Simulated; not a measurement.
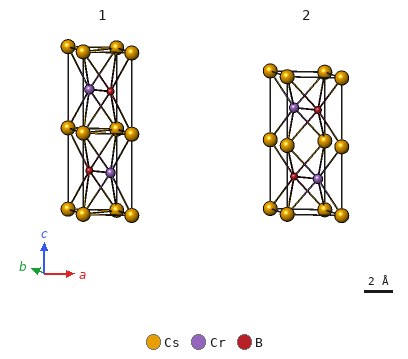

Two geometries of crystalline CsCrB (a generated structure, set up in P6_3/mmc), drawn at one scale. One is the start of a relaxation, the other its converged end. The picture is a ball-and-stick view of the cell of the calculation, seen slightly off an axis.

Theory: DFT PBE, scalar-relativistic, plane waves, PAW. (plane-wave cutoff 420 eV; k-point mesh 12 × 12 × 4; occupations gaussian; smearing width 0.1 eV; collinear spin; cell and atoms relaxed; force threshold 0.01 eV/Å; at most 80 steps)

### Which of the two is the end point?

Structure 1 is the relaxed one. No atom moves by more than 0.005 Å relative to the cell. The volume changes by −6.4 %, with a = b 4.104 → 3.654 Å (−11.0 %), c 10.174 → 12.015 Å (+18.1 %). Some distances before and after: Cs–Cs 4.104 → 3.654 Å, B–Cr 2.369 → 2.110 Å, Cr–Cs 3.476 → 3.671 Å, B–Cs 3.476 → 3.671 Å. The space group stays P6_3/mmc (No. 194). The energy falls by 265 meV per atom in 7 accepted moves (9 points after the start). All forces vanish by symmetry, so only the cell relaxes. Pressure: −3.04 GPa at the start and 0.01 GPa at the end. The SCF was repeated twice at an unchanged geometry on a basis and grid sized afresh for the cell, which shifted the energy by 4.4 meV per atom at most. The run may lie on a higher electronic state than the lowest, so the end point isn't shown to be the ground-state structure. Cost: 9.5 min on 1 thread of Intel(R) Xeon(R) Platinum 8175M CPU @ 2.50GHz (Skylake/Cascade Lake), with other jobs on the host, peak memory 0.79 GiB.
